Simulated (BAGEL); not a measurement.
**SiHF (SMILES F[SiH]) at HF/STO-3G (density fitting with qzvpp-jkfit)**

What is the vertical ionisation energy of SiHF at HF/STO-3G (density fitting with qzvpp-jkfit)? 

The calculation is run with BAGEL 1.2.2.

2 further runs of the same task are left out: 2 set aside as unsound or not needed.

**1. The molecule**

SiHF has 3 atoms, charge 0, and is taken as a singlet. SMILES: `F[SiH]`. The coordinates come from a PBE0-D4/def2-TZVP relaxation.

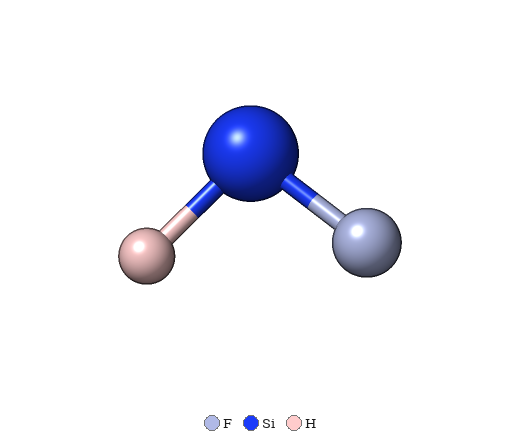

The structure, seen from a chosen angle (fluorine light blue, silicon blue, hydrogen pink).

**2. The energy at HF/STO-3G (density fitting with qzvpp-jkfit)**

input.json

```json
{ "bagel": [

{
  "title": "molecule",
  "basis": "sto-3g",
  "df_basis": "qzvpp-jkfit",
  "angstrom": "true",
  "geometry": [
    { "atom": "F", "xyz": [      -1.090200,       0.024400,      -0.602300 ] },
    { "atom": "Si", "xyz": [       0.186800,       0.629400,       0.173800 ] },
    { "atom": "H", "xyz": [       0.892400,      -0.718600,       0.415300 ] }
  ]
},

{ "title": "hf", "charge": 0 },

{ "title": "print", "file": "orbitals.molden", "orbitals": "true" }

]}
```

The run is started by

```console
$ BAGEL_NUM_THREADS=1 BAGEL input.json > input.out
```

Log:

```text
* using 1 threads per process

  ===============================================================
  ===============================================================

  *** Geometry ***

  { "atom" : "F", "xyz" : [     -2.060179,      0.046109,     -1.138182 ] },
  { "atom" : "Si", "xyz" : [      0.353001,      1.189394,      0.328434 ] },
  { "atom" : "H", "xyz" : [      1.686392,     -1.357957,      0.784803 ] },

  Number of auxiliary basis functions:      223

  Since a DF basis is specified, we compute 2- and 3-index integrals:
    o Being stored without compression. Storage requirement is 0.000 GB

  Number of basis functions:       15
  Number of electrons      :       24

    * METHOD: MOLECULE                             0.03

  *** RHF ***

  === Nuclear Repulsion ===
    48.1945753490

      * DIIS with orbital gradients will be used.

  === RHF iteration (sto-3g) ===
      0       -384.11841358          0.02218348           0.00
      1       -384.16503680          0.00704522           0.00
      2       -384.16854352          0.00101258           0.00
      3       -384.16875176          0.00032253           0.00
      4       -384.16877113          0.00010624           0.00
      5       -384.16877319          0.00001623           0.00
      6       -384.16877324          0.00000182           0.00
      7       -384.16877324          0.00000031           0.00
      8       -384.16877324          0.00000008           0.00
      9       -384.16877324          0.00000002           0.00
     10       -384.16877324          0.00000001           0.00
    * SCF iteration converged.

    * Permanent dipole moment:
           (   -0.171045,    -0.186590,    -0.115707) a.u.

    * METHOD: HF                                   0.05

    * METHOD: PRINT                                0.00

  ===============================================================
```

It took 0.24 s on 1 thread of Arm Neoverse V2, shared host.

**3. The doublet cation at the same level**

Edit input.json of step 2 so:

```diff
@@ -6,3 +6,3 @@
   "df_basis": "qzvpp-jkfit",
-  "angstrom": "true",
+  "angstrom": true,
   "geometry": [
@@ -14,5 +14,13 @@
 
-{ "title": "hf", "charge": 0 },
+{
+  "title": "uhf",
+  "charge": 1,
+  "nopen": 1
+},
 
-{ "title": "print", "file": "orbitals.molden", "orbitals": "true" }
+{
+  "title": "print",
+  "file": "orbitals.molden",
+  "orbitals": true
+}
```

The run is started by

```console
$ BAGEL_NUM_THREADS=1 BAGEL input.json > input.out
```

Log:

```text
* using 1 threads per process

  ===============================================================
  ===============================================================

  *** Geometry ***

  { "atom" : "F", "xyz" : [     -2.060179,      0.046109,     -1.138182 ] },
  { "atom" : "Si", "xyz" : [      0.353001,      1.189394,      0.328434 ] },
  { "atom" : "H", "xyz" : [      1.686392,     -1.357957,      0.784803 ] },

  Number of auxiliary basis functions:      223

  Since a DF basis is specified, we compute 2- and 3-index integrals:
    o Being stored without compression. Storage requirement is 0.000 GB

  Number of basis functions:       15
  Number of electrons      :       24

    * METHOD: MOLECULE                             0.03

  *** Open-shell HF ***

  === Nuclear Repulsion ===
    48.1945753490

      * DIIS with orbital gradients will be used.

  === UHF iteration (sto-3g) ===
      0       -383.86395280          0.05597575           0.00
      1       -383.92583241          0.03529283           0.00
      2       -383.94350315          0.01529498           0.00
      3       -383.94803017          0.00237823           0.00
      4       -383.94870171          0.00072745           0.00
      5       -383.94877997          0.00027177           0.00
      6       -383.94880699          0.00015017           0.00
      7       -383.94881693          0.00008641           0.00
      8       -383.94881964          0.00002778           0.00
      9       -383.94881974          0.00001518           0.00
     10       -383.94881979          0.00000814           0.00
     11       -383.94881981          0.00000269           0.00
     12       -383.94881981          0.00000049           0.00
     13       -383.94881981          0.00000022           0.00
     14       -383.94881981          0.00000019           0.00
     15       -383.94881981          0.00000017           0.00
     16       -383.94881981          0.00000009           0.00
     17       -383.94881981          0.00000005           0.00
     18       -383.94881981          0.00000003           0.00
     19       -383.94881981          0.00000001           0.00
    * SCF iteration converged.

    * S^2 (UHF) is 0.7725

    * Permanent dipole moment:
           (   -1.072949,    -0.616283,    -0.664109) a.u.

    * METHOD: UHF                                  0.09

    * METHOD: PRINT                                0.00

  ===============================================================
```

It took 0.28 s on 1 thread of Arm Neoverse V2, shared host.

**4. What came out**

Level: HF/STO-3G (density fitting with qzvpp-jkfit).

| quantity | value |
| --- | --- |
| singlet SiHF: total energy | -384.16877 Eh |
| singlet SiHF: dipole moment | 0.71 D |
| singlet SiHF: HOMO energy | -6.28 eV |
| singlet SiHF: LUMO energy | 6.34 eV |
| singlet SiHF: HOMO–LUMO gap | 12.63 eV |
| doublet cation: total energy | -383.94882 Eh |
| doublet cation: ⟨S²⟩ | 0.772 |
| vertical ionisation energy (to the doublet cation) | 5.985 eV |

The vertical ionisation energy comes to 5.99 eV (577 kJ/mol). The negative HOMO energy of the first species, 6.28 eV, lies 0.30 eV above that difference. In a minimal basis such a difference can be off by several eV, whatever the method.
